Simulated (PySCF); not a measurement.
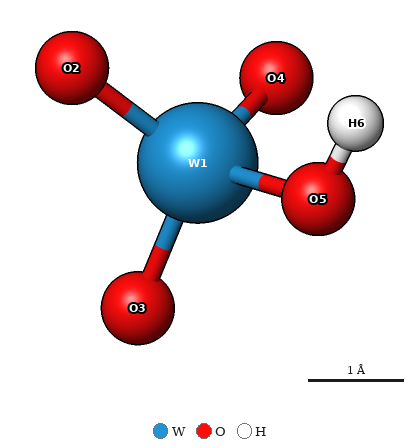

Fig. 1: The structure as given in the input (ball-and-stick view, seen at a tilt; atoms are numbered from 1 in the order of the input). Sticks mark near contacts.

WHO4 (charge +3): single-point calculation

- system: WHO4 (W(O)3(OH)-), charge +3
- method: RKS TPSS, W def2-SVP with ECP60, O def2-SVP, H def2-SVP; non-relativistic Hamiltonian with a scalar-relativistic core potential; density fitting (PySCF 2.14.0)

The run did not end well.

### Input file
```python
mol = gto.M(atom='''
W      0.00000    -0.02204    -0.04426
O      1.43803     0.02026    -1.07522
O      0.00000     1.35578     1.06429
O     -1.43803     0.02026    -1.07522
O      0.00000    -1.68521     1.00674
H      0.00000    -2.49428     0.46517''',
    basis={'W': 'def2-SVP', 'O': 'def2-SVP', 'H': 'def2-SVP'},
    ecp={'W': 'def2-SVP'},
    charge=3, spin=0)
mf = dft.RKS(mol, xc='TPSS')
mf.grids.atom_grid = (50, 194)  # f atoms: at least (60, 302), unpruned
mf = mf.density_fit()  # W def2-universal-JKFIT, O def2-universal-JKFIT, H def2-universal-JKFIT
mf.conv_tol = 1e-08; mf.max_cycle = 84
mf.kernel(dm0)
```

The script is an equivalent of the set-up of the self-consistent field. The run itself was carried out by a driver, which started from the orbitals of the step before it where there was one and computed the further properties.

Machine: 2 threads of Arm Neoverse V1, 24 GiB of memory available, shared host.

Launched with:
```bash
OMP_NUM_THREADS=2 python <driver script>
```

### What the program printed
```
init E= -361.307789794392
  HOMO = -1.25205415255956  LUMO = -1.24533325725596  gap/eV = 0.18288
cycle= 1 E= -363.869140630206  delta_E= -2.56  |g|= 3.25  |ddm|= 3.44
  HOMO = -0.873826555924424  LUMO = -0.733756752421152  gap/eV = 3.81149
cycle= 2 E= -337.133094881399  delta_E= 26.7  |g|= 8.71  |ddm|= 8.99
  HOMO = -0.918848997816378  LUMO = -0.908996667290173  gap/eV = 0.26810
cycle= 3 E= -364.549842832366  delta_E= -27.4  |g|= 2.67  |ddm|=    8
  HOMO = -0.970517657438576  LUMO = -0.960941639802766  gap/eV = 0.26058
cycle= 4 E= -359.726596524347  delta_E= 4.82  |g|= 3.88  |ddm|= 3.97
  HOMO = -1.02707534760607  LUMO = -1.01382535790279  gap/eV = 0.36055
cycle= 5 E= -362.961557274105  delta_E= -3.23  |g|= 3.01  |ddm|=  3.9
  HOMO = -1.06405918393862  LUMO = -1.05306186913132  gap/eV = 0.29925
cycle= 6 E= -364.928388265396  delta_E= -1.97  |g|= 2.23  |ddm|= 2.85
  HOMO = -1.07686779974996  LUMO = -1.0714643162422  gap/eV = 0.14704
cycle= 7 E= -365.294860780231  delta_E= -0.366  |g|= 1.94  |ddm|=  0.4
  HOMO = -1.10673639800596  LUMO = -1.10423226453132  gap/eV = 0.06814
cycle= 8 E= -365.855065302873  delta_E= -0.56  |g|= 1.42  |ddm|= 1.98
  HOMO = -1.09857984192882  LUMO = -1.08455042497588  gap/eV = 0.38176
cycle= 9 E= -365.075811553357  delta_E= 0.779  |g|= 2.16  |ddm|= 2.73
  HOMO = -1.0975176826624  LUMO = -1.09055147762923  gap/eV = 0.18956
cycle= 10 E= -365.565297126618  delta_E= -0.489  |g|= 1.74  |ddm|= 2.65
  HOMO = -1.07686269662415  LUMO = -1.07299851675121  gap/eV = 0.10515
...
  HOMO = -1.09040641374494  LUMO = -1.08880905980705  gap/eV = 0.04347
cycle= 74 E= -366.019797084152  delta_E= -0.0863  |g|= 1.17  |ddm|= 1.02
  HOMO = -1.09081943695735  LUMO = -1.08895881112799  gap/eV = 0.05063
cycle= 75 E= -366.018297197137  delta_E= 0.0015  |g|= 1.22  |ddm|= 2.11
  HOMO = -1.0931518509053  LUMO = -1.08828390016813  gap/eV = 0.13246
cycle= 76 E= -365.838688501686  delta_E= 0.18  |g|= 1.48  |ddm|= 0.995
cycle= 77 E= -366.155750411951  delta_E= -0.317  |g|= 1.02  |ddm|= 2.03
  HOMO = -1.09089483753441  LUMO = -1.08079392252869  gap/eV = 0.27486
cycle= 78 E= -365.673791618115  delta_E= 0.482  |g|= 1.56  |ddm|= 2.49
  HOMO = -1.09225418637739  LUMO = -1.09102577779594  gap/eV = 0.03343
cycle= 79 E= -365.956930443025  delta_E= -0.283  |g|= 1.23  |ddm|= 0.599
  HOMO = -1.0935664730024  LUMO = -1.09224677023964  gap/eV = 0.03591
cycle= 80 E= -365.255972981261  delta_E= 0.701  |g|= 2.05  |ddm|= 2.04
  HOMO = -1.08777247330714  LUMO = -1.08564118049691  gap/eV = 0.05800
cycle= 81 E= -365.784623733912  delta_E= -0.529  |g|= 1.43  |ddm|= 1.93
  HOMO = -1.0910258789581  LUMO = -1.08823535816406  gap/eV = 0.07593
cycle= 82 E= -365.886251488132  delta_E= -0.102  |g|= 1.36  |ddm|= 1.98
  HOMO = -1.09254415334105  LUMO = -1.08814699340722  gap/eV = 0.11965
cycle= 83 E= -365.919034979938  delta_E= -0.0328  |g|= 1.25  |ddm|= 1.96
  HOMO = -1.09370824527069  LUMO = -1.09094838779141  gap/eV = 0.07510
cycle= 84 E= -365.920698203137  delta_E= -0.00166  |g|= 1.27  |ddm|= 2.14
```

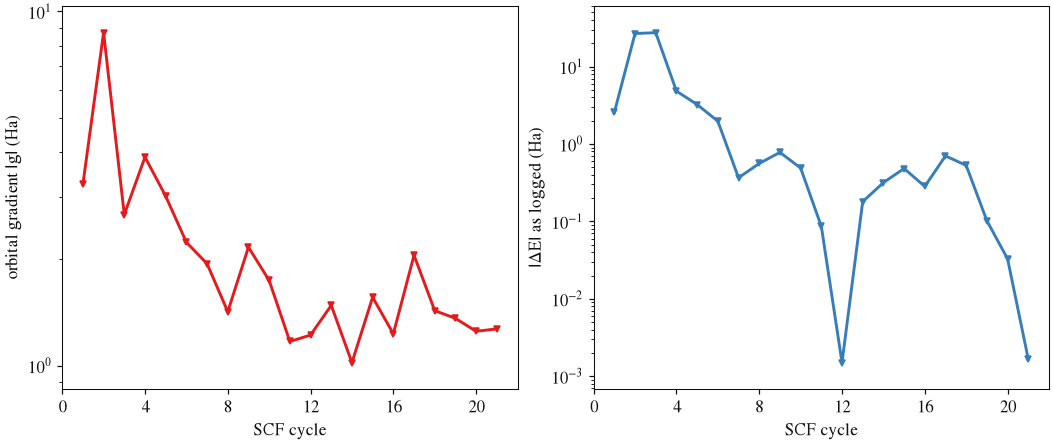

Fig. 2: Convergence of the self-consistent field: orbital gradient |g| and size of the energy change against the SCF cycle. All cycles printed in the log are drawn one after another.

```
SCF not converged.
```

### What the run reported

| quantity | value |
| --- | --- |
| outcome | not converged |
| wall time | 18 s (CPU time 36 s) |
| peak memory | 1.8 GiB |

### Diagnosis

Some settings of this run were drawn to be unusual or wrong. The run did not converge. Its last values are not results. The SCF reached its limit of 84 cycles.
